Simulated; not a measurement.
# AlAs3: single-point calculation

- system: AlAs3 (Pm-3n, 8 atoms in the cell)
- method: DFT, PBE, plane waves, PAW

The structure was made by swapping elements on the sites of another compound; it need not be a known phase.

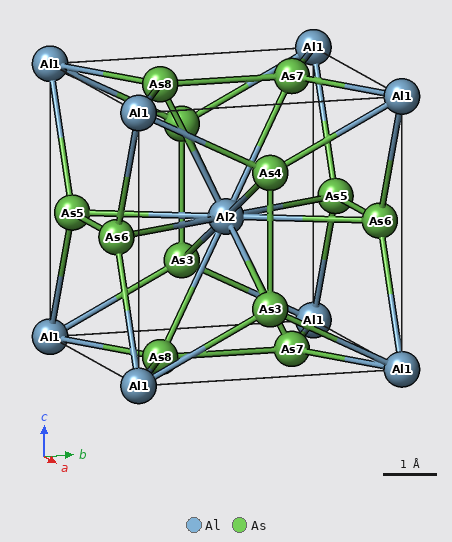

Figure 1. The input geometry (ball-and-stick view of the cell of the calculation, seen slightly off an axis; atoms are numbered from 1 in the order of the input).

**Outcome**

```csv
quantity,value
outcome,refused by the program
space group (tolerance 0.01 Å),Pm-3n (223)
hardware,"1 thread of Intel Xeon (Granite Rapids), 192 GiB of memory available, shared host"
```

**Diagnosis**

The input was spoiled on purpose: a moment without spin polarisation (`magnetization` and `crystal.atoms[0].spin`). The program refused the input: “inconsistent input (magnetization.spin_polarized): false but per-atom `spin:`, `per_species`, `initial_magnetization`, `magnetic_field`, or `spin_locking` is set”

**Input file**
```yaml
crystal:
  lattice:
    - [5.3228563713, 0.0, 0.0]
    - [0.0, 5.3228563713, 0.0]
    - [0.0, 0.0, 5.3228563713]
  atoms:
    - { symbol: Al, position: [0.0, 0.0, 0.0], spin: 2.0 }
    - { symbol: Al, position: [0.5, 0.5, 0.5] }
    - { symbol: As, position: [0.0, 0.5, 0.25] }
    - { symbol: As, position: [0.0, 0.5, 0.75] }
    - { symbol: As, position: [0.25, 0.0, 0.5] }
    - { symbol: As, position: [0.75, 0.0, 0.5] }
    - { symbol: As, position: [0.5, 0.75, 0.0] }
    - { symbol: As, position: [0.5, 0.25, 0.0] }
basis:
  ecutwfc: 420
kpoints:
  mp_grid: { grid: [8, 8, 8] }
hamiltonian:
  xc: pbe
scf:
  occupations: { method: gaussian, width: 0.1 }
  max_iter: 80
output:
  forces: true
  eigenvalues: true
  stress: true
```

Launched with:
```bash
dft run input.yaml --threads 1 --pin off --max-ram 2560MiB --backend cpu --events-out ev --progress --plain --runs-dir out
```

**The program's output**
```
Error: inconsistent input (magnetization.spin_polarized): false but per-atom `spin:`, `per_species`, `initial_magnetization`, `magnetic_field`, or `spin_locking` is set
```

The run behind this (8 atoms in its input) lasted 0.02 s of wall time on one thread of Intel Xeon 6975P-C (Granite Rapids). The machine was shared with other jobs. The program was a development build.
